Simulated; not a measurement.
C$_{2}$H$_{6}$AlNO$_{3}$

Input

```
crystal:
  periodic: [false, false, false]
  atoms:
    - {symbol: C, position_ang: [1.255830, -0.856667, 2.505630]}
    - {symbol: C, position_ang: [0.637988, -0.436295, 1.272745]}
    - {symbol: N, position_ang: [0.148895, -0.103435, 0.296563]}
    - {symbol: Al, position_ang: [-0.714901, 0.485116, -1.429406]}
    - {symbol: O, position_ang: [0.403574, -0.170553, -2.555461]}
    - {symbol: O, position_ang: [-0.692248, 2.187232, -1.203189]}
    - {symbol: O, position_ang: [-2.232575, -0.304692, -1.282101]}
    - {symbol: H, position_ang: [0.648851, -1.633349, 2.973359]}
    - {symbol: H, position_ang: [2.251906, -1.251668, 2.300096]}
    - {symbol: H, position_ang: [1.337714, -0.005410, 3.183195]}
    - {symbol: H, position_ang: [0.939659, 0.420287, -3.080480]}
    - {symbol: H, position_ang: [-1.517039, 2.655040, -1.089166]}
    - {symbol: H, position_ang: [-2.447353, -1.020306, -1.876985]}
basis:
  gaussian: {orbitals: def2-TZVPP}
hamiltonian: {xc: pbe0, dispersion: d4}
output: {orbitals: {seedname: orbitals}}
```

Launched as:

```sh
dft run in.yaml --threads 4 --pin off --events-out ev --progress --plain --max-ram 11315MiB
```

Geometry: PBE0-D4/def2-TZVP.

The calculation used RKS PBE0-D4/def2-TZVPP.

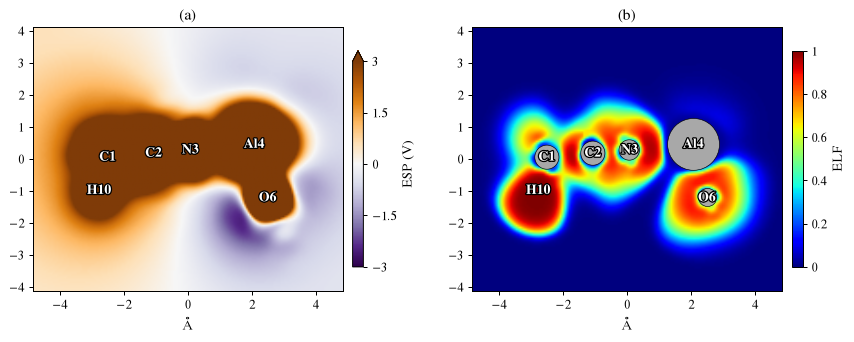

Figure 1. (a) electrostatic potential; (b) ELF on the plane of atoms N3, Al4 and O6. Grey discs cover the atomic cores in the ELF map.

> Interpret the plot.

Atoms in the plane: C, N, Al, O and H. C–N (1.14 Å): the ELF peaks at about 0.85 between the atoms (a multiple bond). C–C (1.44 Å): the ELF peaks at about 0.95 between the atoms (a covalent bond). Al–O (1.72 Å): the ELF peaks at about 0.90 in the valence shell of O, 0.6 Å from its nucleus, and is about 0.40 at the midpoint. Al–N (2.02 Å): the ELF peaks at about 0.95 in the valence shell of N, 0.7 Å from its nucleus, and is about 0.70 at the midpoint. C–H (1.09 Å): the ELF climbs to about 1 towards the hydrogen, as it does in any bond to H: a covalent bond by its length. The ELF also peaks beside O6, away from the bonds: lone-pair regions. In this plane, outside the dense part of the molecule, the potential is most negative (−2.5 V) near O6.

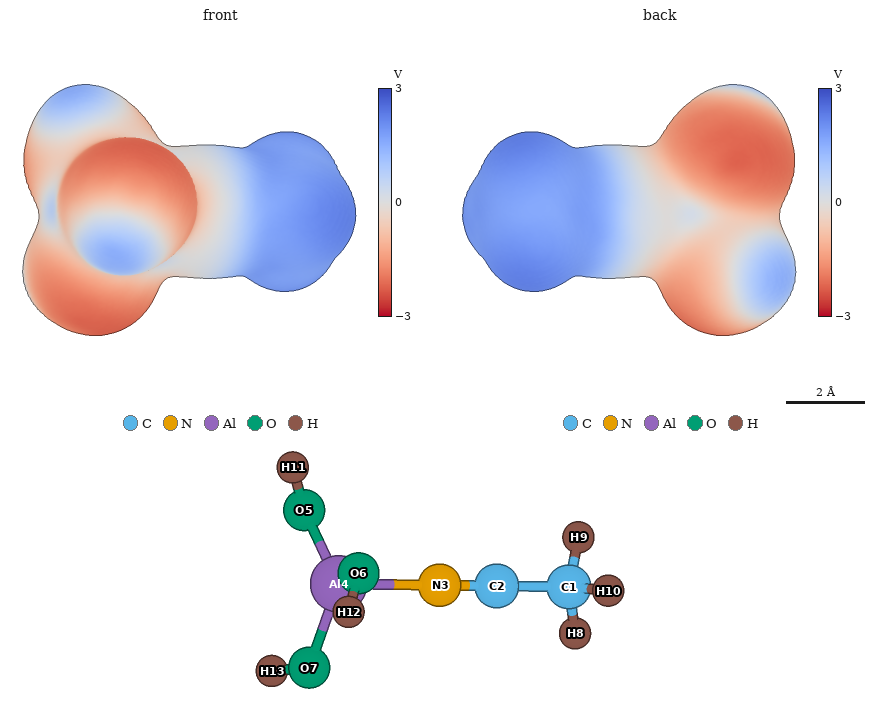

Figure 2. The electrostatic potential painted on the density surface at 0.002 e/bohr³, seen from the front and from behind; red is negative and blue positive. The bare structure is drawn below in the same view.

> Which sites attract a positive test charge, and which a negative one?

A positive charge is drawn to the negative regions and a negative charge to the positive ones. The most negative region (about −2.2 V, or −51 kcal/mol for a unit charge) lies over O5, O6 and O7, the most positive (about +2.2 V, or +51 kcal/mol for a unit charge) over H8, H9 and H10.

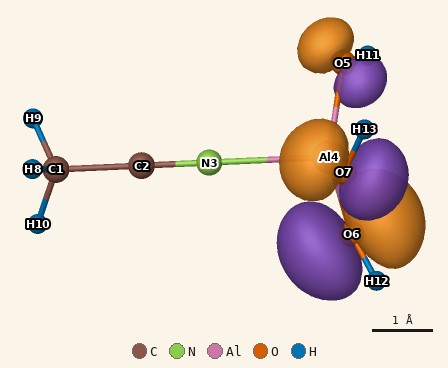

Figure 3. The HOMO at ±0.15 Å⁻³ᐟ² (orange and purple are the two phases), seen at an oblique angle.

> What is the character of this orbital?

By Hirshfeld shares it lies mainly on O6 (about 50 %), O7 (about 25 %) and O5 (about 10 %); largely a combination of lone pairs on O6, O7 and O5. It is one of a degenerate set, so its orientation is arbitrary. Its energy is −7.64 eV.

Timing: a run of the PBE0-D4/def2-TZVPP single point behind this (13 atoms in its input) took 2.4 s of wall time on 4 threads of Intel Xeon 6975P-C. The host was shared, so the time is rough. The program was a development build.
